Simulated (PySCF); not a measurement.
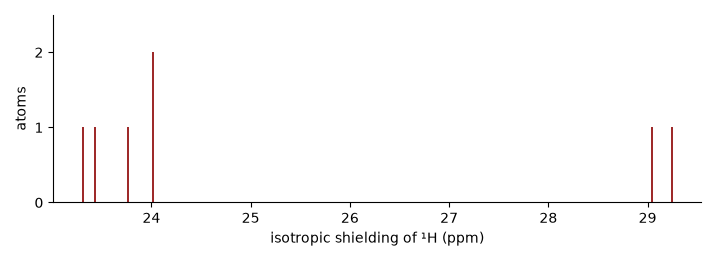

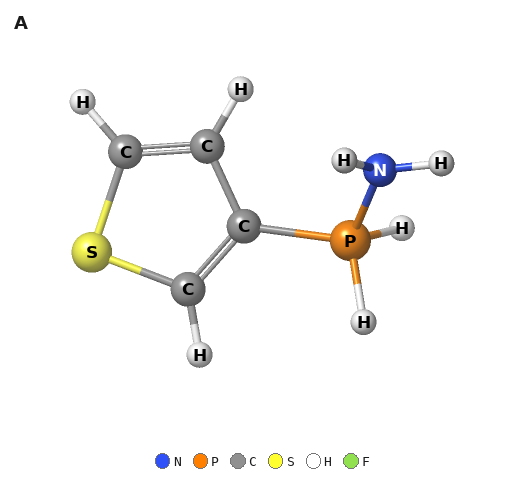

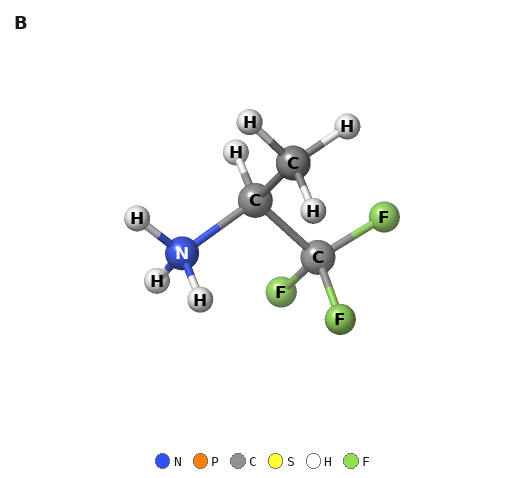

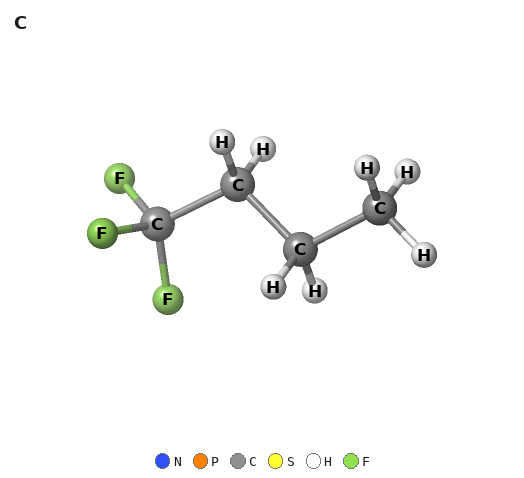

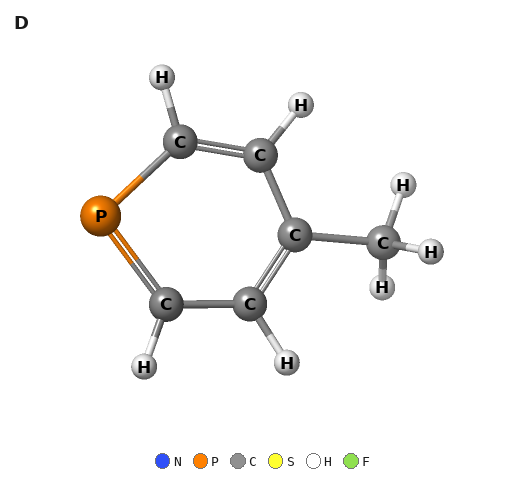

The sticks are computed shieldings of one of the molecules, for one fixed geometry (GFN2-xTB) with near-equal lines merged to their mean. Low shielding means a high chemical shift. Method: GIAO PBE0/pcSseg-1 NMR shielding, non-relativistic, gas phase (PySCF 2.14.0).

> Which molecule gives this pattern?

A, `N[PH2+]c1ccsc1`. Its 7 H atoms give lines at 23.31, 23.43, 23.76, 24.01 (2 atoms), 29.05, 29.24 ppm.

The geometry is semi-empirical. Around P such bond lengths and angles can be off by a tenth of an ångström or more and by several degrees, and values that hang on the shape move with them.

Cost: 4 timed runs behind this (PBE0/pcSseg-1 NMR shielding; inputs of 14 atoms) took 11 to 18 s of wall time each, on one thread of Arm Neoverse V1 or Arm Neoverse V2. The hosts were shared with other jobs.
